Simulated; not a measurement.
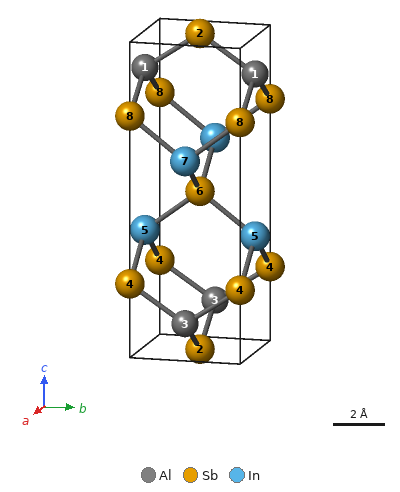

**Figure 1.** The structure (ball-and-stick view of the cell of the calculation, seen slightly off an axis; atoms are numbered from 1 in the order of the input). An atom can appear more than once, as a periodic image.

## Single-point calculation, with input and output: AlInSb₂

AlInSb₂ (P-4m2, 8 atoms in the cell), computed with DFT, r2SCAN, plane waves, PAW.

The structure was built on a prototype by a generator; it need not be a known phase. The run did not end well. The geometry comes from this level: r2SCAN. Figures and captions count atoms from 1; the log counts them from 0 in places.

Input:
```yaml
crystal:
  lattice:
    - [4.4983857127, 0.0, 0.0]
    - [0.0, 4.4983857127, 0.0]
    - [0.0, 0.0, 12.7296487914]
  atoms:
    - { symbol: Al, position: [0.5, 0.0, 0.8820724951] }
    - { symbol: Sb, position: [0.5, 0.5, 0.0] }
    - { symbol: Al, position: [0.0, 0.5, 0.1179275049] }
    - { symbol: Sb, position: [0.0, 0.0, 0.2342343211] }
    - { symbol: In, position: [0.5, 0.0, 0.3677139021] }
    - { symbol: Sb, position: [0.5, 0.5, 0.5] }
    - { symbol: In, position: [0.0, 0.5, 0.6322860979] }
    - { symbol: Sb, position: [0.0, 0.0, 0.7657656789] }
kpoints:
  mp_grid: { grid: [6, 6, 2] }
hamiltonian:
  xc: r2scan
scf:
  occupations: { method: fixed }
dielectric: {}
```

Run on 4 threads of Arm Neoverse V2, 24 GiB of memory available, shared host.

Launched with:
```bash
dft run input.yaml --threads 4 --pin off --max-ram 6451MiB --backend cpu --events-out ev --progress --plain --runs-dir out
```

Output:
```
Engine: dft, aarch64-unknown-linux-gnu
Pseudopotentials: kind: paw
Pseudopotential: Al, paw, valence charge 3, recommended cutoff 500 eV (meta_gga), Al.paw
Pseudopotential: Sb, paw, valence charge 15, recommended cutoff 500 eV (meta_gga), Sb.paw
Pseudopotential: In, paw, valence charge 13, recommended cutoff 500 eV (meta_gga), In.paw
Functional definition: r2SCAN
  parameter k0 = 0.174
  parameter k1 = 0.065
  parameter a1 = 4.9479
  exchange = r2scan_x(k0 = k0, k1 = k1, a1 = a1)
  correlation = r2scan_c
Crystal: 8 atoms, lattice volume = 257.590 Å³
Basis set: ecut = 500 eV, 6571 PW (Γ), exchange–correlation on 144×144×384 points (64 copies of the dense FFT grid, shifted against one another)
Bands: 56, of which v1, the nominal top of the filled ones, is band 46 counted from 1 (45 counted from 0)
Symmetry: 8 space group operations
k-points: 32 of 72 (irreducible under 2 space group operations, time reversal used)
Non-local potential: Al, projectors of the file, l = 0: 2, l = 1: 2, l = 2: 1
Non-local potential: Sb, projectors of the file, l = 0: 2, l = 1: 2, l = 2: 2, l = 3: 2
Non-local potential: In, projectors of the file, l = 0: 2, l = 1: 2, l = 2: 2, l = 3: 2
PAW form: soft (Blöchl's): semilocal exchange-correlation on the pseudo side does not see the compensation charge
PAW frozen core: Al, regenerated for the run's functional (the file was generated under x = pbe(κ = 0.804, μ = 0.2195149727645171), c = pbe(β = 0.06672455060314922))
PAW frozen core: Sb, regenerated for the run's functional (the file was generated under x = pbe(κ = 0.804, μ = 0.2195149727645171), c = pbe(β = 0.06672455060314922))
PAW frozen core: In, regenerated for the run's functional (the file was generated under x = pbe(κ = 0.804, μ = 0.2195149727645171), c = pbe(β = 0.06672455060314922))
PAW one-centre angular grid: Al, 302 points (default); XC on 160 Gauss nodes
PAW one-centre angular grid: Sb, 590 points (default); XC on 160 Gauss nodes
PAW one-centre angular grid: In, 590 points (default); XC on 289 of its mesh's 2783 points in the sphere
Initial density: superposition of atomic densities (neutral atoms: chi_scale 0, normalization atom), corrected by the library's trained network
Initial wavefunctions: pseudopotential atomic-orbital guess
Functional: x = r2scan, c = r2scan; τ floored in thin density (d = 2e-4 eV/Å³)
SCF iter   1: F=—  HF=-38302.880318 eV  |F-HF|=—  |Δ(HF+E_count)|=         —  Δρ=5.05e-3  dr2=5.28e-2  dr2_τ=2.48e-2  ethr=1.77e-3  ⟨swp⟩=5.1  Hψ=6261  notcnv=0  defer=226
preconditioner: auto → Resta (q_TF=auto, 2.298 Å⁻¹)  ε∞=2.9  [insulator: Δε(μ)=0.847 eV  Ē_g=11.976 eV  n_scr=56 (ndim 8)  ℏωp=16.7 eV  f_vac=0.062  ε∞_Penn≈2.9]
SCF iter   2: F=—  HF=-38302.922238 eV  |F-HF|=—  |Δ(HF+E_count)|=   4.19e-2  Δρ=2.23e-3  dr2=1.14e-2  dr2_τ=1.67e-4  ethr=5.73e-5  ⟨swp⟩=2.7  Hψ=3010  notcnv=0  defer=252
SCF iter   3: F=—  HF=-38302.921681 eV  |F-HF|=—  |Δ(HF+E_count)|=   5.58e-4  Δρ=7.23e-4  dr2=2.31e-3  dr2_τ=2.88e-5  ethr=1.24e-5  ⟨swp⟩=2.7  Hψ=2100  notcnv=0  defer=256
SCF iter   4: F=—  HF=-38302.921591 eV  |F-HF|=—  |Δ(HF+E_count)|=   8.92e-5  Δρ=2.18e-4  dr2=2.86e-4  dr2_τ=3.86e-6  ethr=2.52e-6  ⟨swp⟩=2.0  Hψ=2014  notcnv=0  defer=256
SCF iter   5: F=—  HF=-38302.921597 eV  |F-HF|=—  |Δ(HF+E_count)|=   5.32e-6  Δρ=6.30e-5  dr2=1.46e-5  dr2_τ=3.39e-7  ethr=3.10e-7  ⟨swp⟩=2.2  Hψ=2122  notcnv=0  defer=237
SCF iter   6: F=—  HF=-38302.921604 eV  |F-HF|=—  |Δ(HF+E_count)|=   7.52e-6  Δρ=1.28e-5  dr2=5.92e-7  dr2_τ=1.11e-8  ethr=1.59e-8  ⟨swp⟩=2.4  Hψ=2581  notcnv=0  defer=175
SCF iter   7: F=—  HF=-38302.921657 eV  |F-HF|=—  |Δ(HF+E_count)|=   5.32e-5  Δρ=4.22e-6  dr2=3.90e-8  dr2_τ=1.34e-9  ethr=6.43e-10  ⟨swp⟩=2.0  Hψ=2547  notcnv=0  defer=152
SCF iter   8: F=—  HF=-38302.921657 eV  |F-HF|=—  |Δ(HF+E_count)|=   3.42e-8  Δρ=7.77e-7  dr2=1.58e-9  dr2_τ=1.09e-10  ethr=4.23e-11  ⟨swp⟩=2.3  Hψ=3067  notcnv=0  defer=152
SCF iter   9: F=-38302.921657 eV  HF=-38302.921657 eV  |F-HF|=4.37e-11  |Δ(HF+E_count)|=  2.91e-10  Δρ=1.45e-7  dr2=7.36e-11  dr2_τ=5.59e-12  ethr=1.00e-12  ⟨swp⟩=11.1  Hψ=8710  notcnv=0
SCF 1 converged in 9 iterations: F = -38302.921657 eV  dr2 = 7.36e-11
  greatest PAW one-centre occupation: 0.993 electrons in one spin orbital (limit 2), on the Sb atom at site 5 (counted from 0), in its partial waves of l = 2
DFPT response loops at Γ: preconditioner auto → Resta (q_TF=auto, 2.298 Å⁻¹)  ε∞=8.2 (no band partly filled); β = 1.00, the filter's whole step (`scf.mixing.beta` (0.50) is not read by the response loops at its default; to damp them type it under 1.00, their step now; it binds the ground state too); Broyden in place of MSR1
── the response to a field inside a basis, on 14×14×6 k-points: an SCF that follows is theirs, and a resumed run solves both again ──
Bands: 47, of which v1, the nominal top of the filled ones, is band 46 counted from 1 (45 counted from 0)
k-points: 84
Initial density: handed on by an earlier stage of this run
Initial wavefunctions: pseudopotential atomic-orbital guess (no wavefunctions were taken with the density)
Eigensolver: Dense (84 Hₖ)
SCF iter   1: F=—  HF=-38302.275807 eV  |F-HF|=—  |Δ(HF+E_count)|=         —  Δρ=5.44e-4  dr2=6.59e-4  dr2_τ=2.67e-5  ethr=1.00e-1
preconditioner: auto → Resta (q_TF=auto, 2.298 Å⁻¹)  ε∞=3.6  [insulator: Δε(μ)=1.004 eV  Ē_g=10.388 eV  n_scr=56 (ndim 8)  ℏωp=16.7 eV  f_vac=0.050  ε∞_Penn≈3.6]
SCF iter   2: F=—  HF=-38302.275894 eV  |F-HF|=—  |Δ(HF+E_count)|=   8.61e-5  Δρ=2.76e-4  dr2=1.92e-4  dr2_τ=2.71e-6  ethr=7.16e-7
SCF iter   3: F=—  HF=-38302.275957 eV  |F-HF|=—  |Δ(HF+E_count)|=   6.37e-5  Δρ=6.19e-5  dr2=1.50e-5  dr2_τ=1.54e-7  ethr=2.08e-7
SCF iter   4: F=—  HF=-38302.275961 eV  |F-HF|=—  |Δ(HF+E_count)|=   4.03e-6  Δρ=1.49e-5  dr2=1.87e-6  dr2_τ=1.12e-8  ethr=1.63e-8
SCF iter   5: F=—  HF=-38302.275961 eV  |F-HF|=—  |Δ(HF+E_count)|=   2.92e-8  Δρ=5.84e-6  dr2=3.22e-7  dr2_τ=3.52e-9  ethr=2.04e-9
SCF iter   6: F=-38302.275961 eV  HF=-38302.275961 eV  |F-HF|=2.14e-9  |Δ(HF+E_count)|=   1.67e-8  Δρ=2.00e-6  dr2=1.59e-8  dr2_τ=1.34e-10  ethr=3.51e-10
SCF 1 converged in 6 iterations: F = -38302.275961 eV  dr2 = 1.59e-8
  greatest PAW one-centre occupation: 0.993 electrons in one spin orbital (limit 2), on the Sb atom at site 3 (counted from 0), in its partial waves of l = 2
DFPT response loops at Γ: preconditioner auto → Resta (q_TF=auto, 2.298 Å⁻¹)  ε∞=7.7 (no band partly filled); β = 1.00, the filter's whole step (`scf.mixing.beta` (0.50) is not read by the response loops at its default; to damp them type it under 1.00, their step now; it binds the ground state too); Broyden in place of MSR1
Step cancelled. What follows is not a result of the run: it is the report of the run's own solve, on kpoints, which converged after 9 SCF iterations.
Free energy (F): -38302.921657 eV
Harris-Foulkes:  -38302.921657 eV  (|F-HF|=4.37e-11)
Internal energy: -38302.921657 eV  (E = F + TS)
E sigma→0 (E₀):  -38302.921657 eV
Fermi energy:    6.450151 eV
--- Per-component energies (eV) ---
  E_band       = -1015.384011
  E_kinetic    = 1355.908477
  E_local      = -10974.475690  (includes V_loc(G=0)·N_el)
  E_nonlocal   = 2211.249058
  E_hartree    = 4851.078219
  E_xc         = -981.696882
  E_vxc        = -682.261560  (∫ρ·V_xc dr)
  E_paw        = -27729.747333  (= ΣΔE_a)
  E_vpaw       = -2672.659715  (= ΣTr[D̂ρ^β])
  E_aug_tail   = 0.000011  (compensation charges beyond the density's cutoff)
  E_vtau       = 44.699197  (kinetic-family band-sum trace: ∫τ·v_τ [+ j·A + Jᵃ·Aᵃ] dr)
  E_ewald      = -7039.072543
  E_core_change = 3.835024  (= ΣΔE_core)
  E_smearing   = -0.000000  (= −TS)
  E_closure    = 0.000000  (closes the sum)
  Σ components = -38302.921657   (vs F -38302.921657, Δ=0.00e0)
--- Band table (eV; the first three rows and the last of 32) ---
  k-point 0: bands = ["-22.6700", "-22.6700", "-22.6637", "-22.6562", "-22.6562", "-22.6523", "-22.6515", "-22.6514", "-22.6416", "-22.6400", "-22.6400", "-22.6271", "-22.6271", "-22.6252", "-22.6240", "-22.6240", "-22.6174", "-22.6174", "-22.5985", "-22.5982", "-8.6046", "-8.5676", "-8.5264", "-8.5264", "-8.5023", "-8.5023", "-8.4581", "-8.4513", "-8.4509", "-8.4486", "-4.5878", "-3.8332", "-3.8205", "-2.5594", "0.6063", "2.9286", "3.0046", "4.0275", "4.0275", "4.9152", "4.9152", "5.0785", "5.0785", "6.3434", "6.4502", "6.4502", "7.3439", "7.7832", "7.9044", "8.4102", "8.5410", "9.5314", "9.5574", "9.7177", "9.7177", "9.8178"]
  k-point 1: bands = ["-22.6700", "-22.6700", "-22.6637", "-22.6562", "-22.6562", "-22.6523", "-22.6515", "-22.6515", "-22.6416", "-22.6400", "-22.6400", "-22.6271", "-22.6271", "-22.6252", "-22.6240", "-22.6239", "-22.6174", "-22.6174", "-22.5985", "-22.5982", "-8.6046", "-8.5676", "-8.5264", "-8.5264", "-8.5023", "-8.5023", "-8.4581", "-8.4513", "-8.4508", "-8.4486", "-4.4393", "-4.3354", "-3.0528", "-3.0398", "1.1825", "1.5841", "4.1018", "4.1018", "4.5330", "4.5330", "4.6279", "4.9639", "5.7100", "5.7100", "6.0462", "6.0462", "7.7412", "7.8612", "8.3821", "8.7625", "8.8565", "8.9516", "9.2220", "9.4838", "10.5055", "10.5055"]
  k-point 2: bands = ["-22.6702", "-22.6700", "-22.6631", "-22.6564", "-22.6562", "-22.6520", "-22.6511", "-22.6508", "-22.6418", "-22.6403", "-22.6400", "-22.6269", "-22.6265", "-22.6245", "-22.6243", "-22.6242", "-22.6177", "-22.6173", "-22.5984", "-22.5983", "-8.6004", "-8.5624", "-8.5345", "-8.5247", "-8.5091", "-8.5036", "-8.4552", "-8.4529", "-8.4507", "-8.4495", "-4.4161", "-3.6984", "-3.6844", "-2.5590", "0.6823", "2.3754", "2.4314", "3.5278", "4.1783", "4.5883", "4.8887", "5.0051", "5.0268", "5.1868", "5.8285", "6.3577", "8.0416", "8.3372", "8.7014", "8.8732", "9.3099", "9.7600", "9.8869", "9.9773", "10.0342", "10.5811"]
  k-point 31: bands = ["-22.6709", "-22.6709", "-22.6592", "-22.6568", "-22.6568", "-22.6501", "-22.6471", "-22.6470", "-22.6428", "-22.6413", "-22.6413", "-22.6254", "-22.6254", "-22.6245", "-22.6244", "-22.6196", "-22.6182", "-22.6182", "-22.5997", "-22.5966", "-8.6244", "-8.5670", "-8.5545", "-8.5060", "-8.4911", "-8.4911", "-8.4702", "-8.4702", "-8.4419", "-8.4419", "-2.7301", "-2.5576", "-2.5484", "-2.3482", "0.6725", "0.6725", "0.7527", "0.7527", "3.6363", "3.6363", "3.8321", "3.8364", "3.8968", "3.8968", "3.9510", "3.9529", "8.6674", "8.6674", "8.7952", "8.8370", "8.8936", "8.9615", "9.3048", "9.3048", "13.4337", "13.4355"]
End of that report.
Error: SIGTERM received: cancelled by the caller after 252 completed visits to k-points in the stopped stage of the field's basis
```

Outcome:

- outcome: stopped at the time limit
- space group (tolerance 0.01 Å): P-4m2 (115)
- wall time: 4.5 min (CPU time 18 min)
- peak memory: 4.1 GiB

The run was cut off by its time limit, so the output is incomplete.
